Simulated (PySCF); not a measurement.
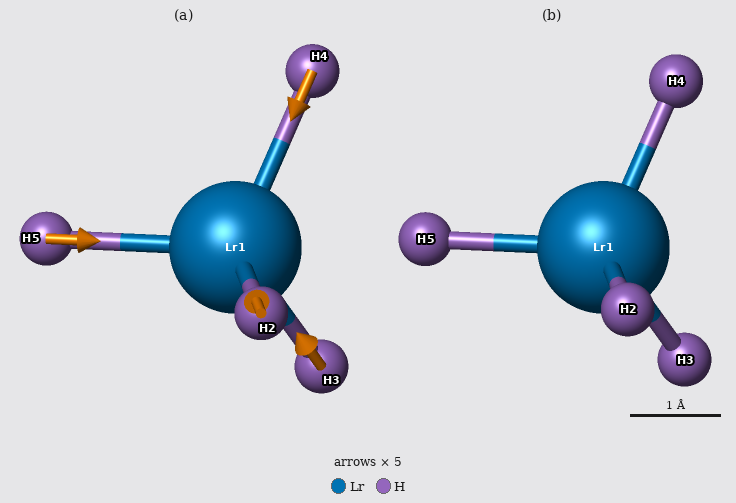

The structure of LrH₄ (charge −1) before (left) and after (right) a relaxation, at one scale. The orange arrows give the displacements, magnified 5 times.

The picture is a ball-and-stick view, seen at a tilt.

Theory: RKS PBE0, Lr Stuttgart RSC 1997 with ECP60, H def2-SVP; non-relativistic Hamiltonian with scalar-relativistic core potentials; density fitting (PySCF 2.14.0). (symmetry kept (Td))

Question: Summarise the run.

Answer: Over 3 geometry steps the energy falls by 4.58 kcal/mol. Largest force component: 0.43 eV/Å at the start, 0.0033 eV/Å at the end. The largest moves after the best rigid fit, 0.12 Å, are those of H2, H3, H4 and H5. Lr stays in place. Some distances before and after: Lr1–H2 2.154 → 2.030 Å. Cost: 17 s on 2 threads of Arm Neoverse V1, with other jobs on the host, peak memory 0.82 GiB.

Limits of the set-up: the basis has no diffuse functions, which an anion needs.
